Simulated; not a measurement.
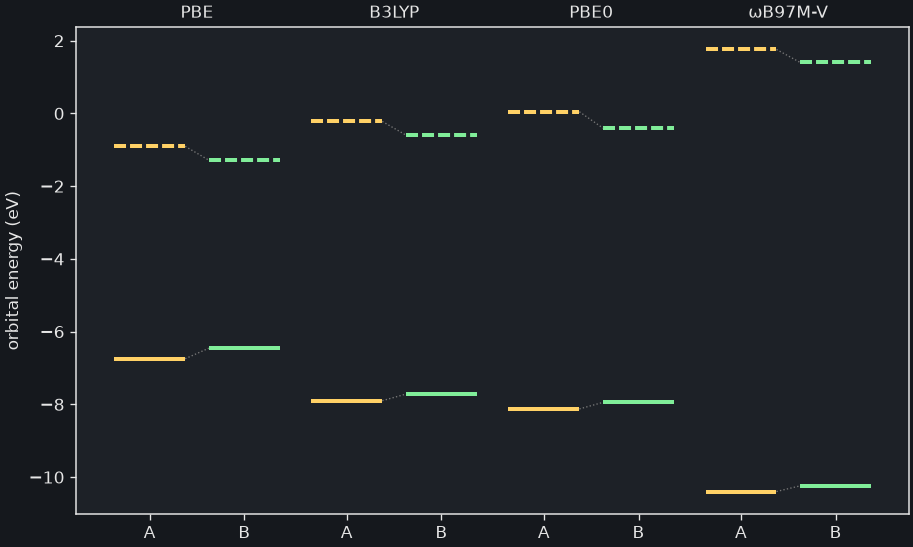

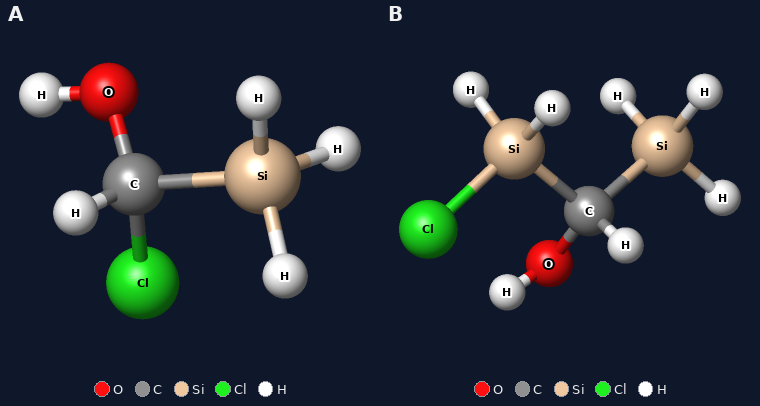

One change: A, CH₅ClOSi (SMILES O[C@H]([SiH3])Cl), becomes B, CH₇ClOSi₂ (SMILES O[C@@H]([SiH3])[SiH2]Cl). Cl on C is replaced by SiH₂Cl (bound through Si). HOMO (solid) and LUMO (dashed) computed in def2-TZVPP at PBE0-D4/def2-TZVP geometries, both minima by their frequencies, gas phase. Empty levels above zero depend strongly on the basis.

**What does the change do to HOMO and LUMO?**

PBE: the HOMO rises by 0.29 eV, the LUMO falls by 0.38 eV, and the separation goes from 5.84 to 5.17 eV. B3LYP: the HOMO rises by 0.18 eV, the LUMO falls by 0.38 eV, and the separation goes from 7.68 to 7.12 eV. PBE0: the HOMO rises by 0.18 eV, the LUMO falls by 0.45 eV, and the separation goes from 8.17 to 7.54 eV. ωB97M-V: the HOMO rises by 0.16 eV, the LUMO falls by 0.36 eV, and the separation goes from 12.15 to 11.64 eV.

**Do the functionals agree on the effect?**

They agree on the direction for both levels; the HOMO shift lies between 0.16 and 0.29 eV and the LUMO shift between −0.45 and −0.36 eV, while the separations themselves differ by up to 6.5 eV between functionals.

Known limits of this run: one conformer of each flexible molecule.
